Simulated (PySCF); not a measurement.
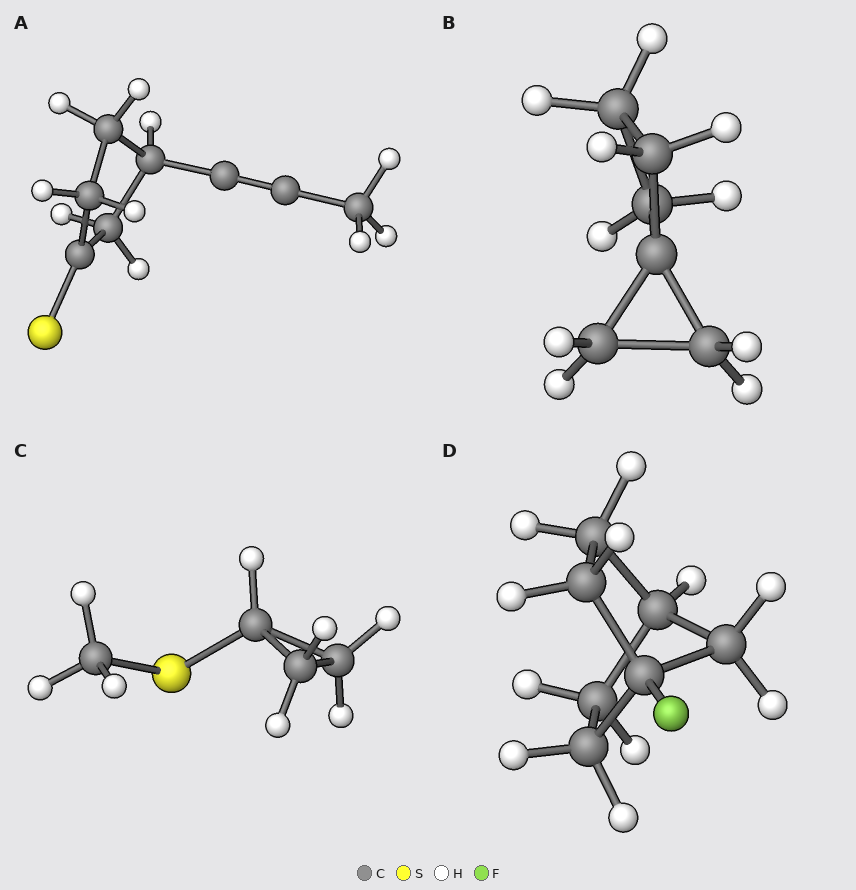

The picture comes from a calculation with PySCF.

```xyz
19
charge 0, multiplicity 1
C     3.3793    0.5487   -0.3442
C     2.0316    0.0135   -0.2317
C     0.9111   -0.4403   -0.1352
C    -0.4531   -0.9531   -0.0181
C    -1.3286   -0.5304   -1.2171
C    -1.7124    0.9097   -0.8841
C    -1.8042    0.9586    0.6213
S    -2.4451    2.1564    1.5052
C    -1.2005   -0.3118    1.1674
H     3.9573    0.3677    0.5753
H     3.9250    0.0835   -1.1799
H     3.3626    1.6357   -0.5191
H    -0.4138   -2.0499    0.0803
H    -0.8081   -0.6376   -2.1783
H    -2.2267   -1.1686   -1.2458
H    -2.6322    1.2777   -1.3600
H    -0.9040    1.6016   -1.1811
H    -0.5849   -0.1290    2.0583
H    -2.0348   -0.9660    1.4787
```

> Which picture belongs to the input above?

A. The file holds C8H10S, `CC#C[C@@H]1CCC(=S)C1`.

Cost: 4 timed runs behind this (inputs of 13 to 19 atoms) took 24 to 80 s of wall time each, on one thread of Arm Neoverse V1 or Arm Neoverse V2. The hosts were shared with other jobs, which can slow a run.
